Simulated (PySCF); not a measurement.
```xyz
8
charge -1, multiplicity 1
C    -1.0011   -0.1501   -0.0824
O     0.1472   -0.7974    0.3286
C     1.3671    0.1086    0.1487
O     1.5730    0.8350    1.0993
O     1.9175   -0.0512   -0.9216
H    -1.3019    0.6490    0.6184
H    -1.8119   -0.8887   -0.1355
H    -0.8808    0.3041   -1.0802
```

Geometry: an image of a reaction path computed with GFN2-xTB, not a minimum.

Work out the structure from the coordinates.

It has 8 atoms: 2 carbon, 3 hydrogen and 3 oxygen (C₂H₃O₃⁻). SMILES: `COC(=O)[O-]`. It has no ring. Coordination: 1 C tetrahedral; 1 O bent; 1 C trigonal planar.

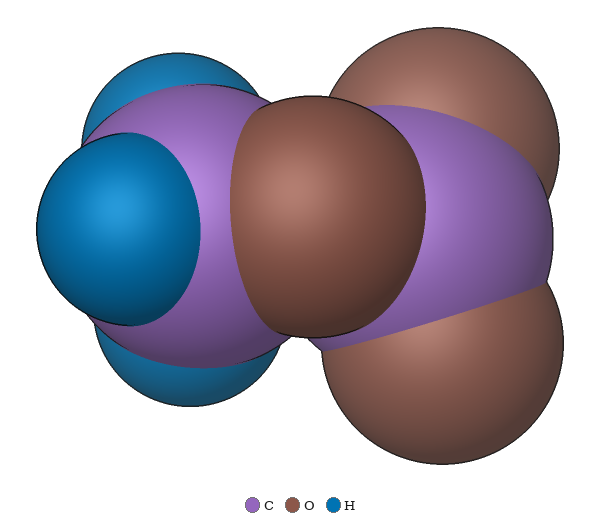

Timing: the PBE0/pcSseg-1 NMR shielding run behind this (8 atoms in its input) needed 3.6 s (wall time) on one thread of AMD EPYC 7B13, with a peak memory of 0.47 GiB. The host was shared, so the time is rough.
